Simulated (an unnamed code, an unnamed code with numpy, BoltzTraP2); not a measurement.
## CsKH2 (invented, alpha-NaFeO2 type): Seebeck coefficient, 900 K against p-type doping, fitted and tested on a withheld row

System: CsKH2 (invented, alpha-NaFeO2 type), 1 K, 1 Cs and 2 H in the cell, space group R-3m. Cell as run: a = 7.198, b = 7.198, c = 7.198 Å, angles 32.7, 32.7, 32.7°, 4 atoms. From the study “CsKH2 (invented, alpha-NaFeO2 type): band edges, effective masses and transport”.

Method: DFT LDA, scalar-relativistic, plane waves, PAW (unnamed code). Settings shared by all rows: cutoff 420 eV. At 300 K and 1e18 cm⁻³ the holes give a Lorenz number of 2.16e-8 V²/K², against 1.86e-8 for one parabolic band: non-parabolic or further bands raise it, and so does an edge that the interpolation resolves poorly, so the value is rough. Semilocal functionals usually give gaps that are too small, and light masses that are too light along with them. Spin–orbit coupling is left out, which can shift and split bands of the heavier elements. The structure was built on a prototype and is not known to exist; its stability against other structures was not tested.

Boltzmann transport in rigid bands with a constant relaxation time, without phonon drag. Mean of the diagonal.

The table, with one value held back:

| p-type doping (cm⁻³) | Seebeck coefficient, 900 K (μV/K) |
| --- | --- |
| 1.000e17 | 929.2 |
| 1.000e18 | 731.0 |
| 3.000e18 | ? |
| 1.000e19 | 533.4 |
| 3.000e19 | 440.4 |
| 1.000e20 | 342.0 |
| 3.000e20 | 258.6 |
| 1.000e21 | 175.8 |

Q: Fit the rows given and predict the Seebeck coefficient, 900 K at p-type doping = 3.000e18 cm⁻³.

**Law.** For a non-degenerate semiconductor the Seebeck coefficient moves by (k/e) ln 10 = 198 μV/K for each decade of carriers, a straight line in log10 n. Only rows with |S| over 200 μV/K (a picked bound, near the onset of degeneracy) and past any maximum of |S| are used. In symbols, S = c0 + c1 log10 n, with Seebeck coefficient, 900 K in μV/K.

**Fit.** Least squares on 6 rows: the means are 18.9923 for log10 n and 539.1 for the value; the sums about the means are Sxx = 8.40871 and Sxy = -1630.58. So c1 = Sxy/Sxx = -193.916 and c0 = 539.1 − c1 × 18.9923 = 4222.01.

| p-type doping (cm⁻³) | log10 n | computed | fit | computed − fit |
| --- | --- | --- | --- | --- |
| 1.000e17 | 17 | 929.2 | 925.44 | 3.76 |
| 1.000e18 | 18 | 731.0 | 731.52 | -0.52 |
| 1.000e19 | 19 | 533.4 | 537.61 | -4.21 |
| 3.000e19 | 19.477 | 440.4 | 445.11 | -4.71 |
| 1.000e20 | 20 | 342.0 | 343.69 | -1.69 |
| 3.000e20 | 20.477 | 258.6 | 251.19 | 7.41 |

The slope is -194 μV/K a decade, 98 % of the non-degenerate 198.

**Prediction.** At p-type doping = 3.000e18 cm⁻³, log10 n = 18.477, so the law predicts 639.02 μV/K. The computed value is 636.5 μV/K, 2.52 below the prediction (0.4 % of it). The row lies between fitted rows, so this is an interpolation. The miss is smaller than the rms residual of the fit, 4.32.

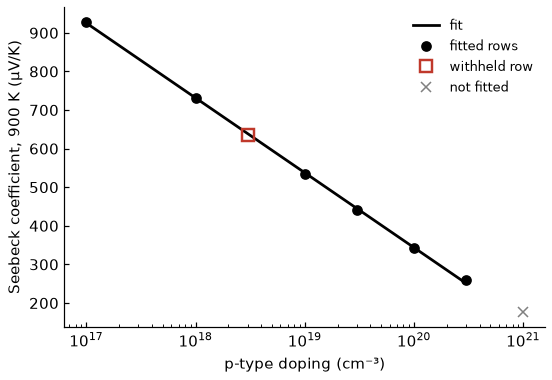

The rows, the fitted law and the withheld row.

Wall times in the study that this comes from, which may hold more runs than are used here (unnamed code, LDA, CsKH2, 4 atoms, cutoff 420 eV), all on 2 threads of Arm Neoverse V2, shared host:

| run | k-mesh | dense mesh | runs | wall time |
| --- | --- | --- | --- | --- |
| SCF | 6×6×6 | – | 1 | 1.1 s |
| cell relaxation | 9×9×9 | – | 3 | 8.5 to 21 s each |
| SCF, dense-mesh levels and bands, from a saved state | 9×9×9 | 18×18×18 | 1 | 16 s |
| SCF and states at listed k-points, from a saved state | 9×9×9 | – | 1 | 8.2 s |

[Hosts, paths, dates, database ids (printed as entryN), source tags and the programs' standing remarks are cut or masked in the printed files.]
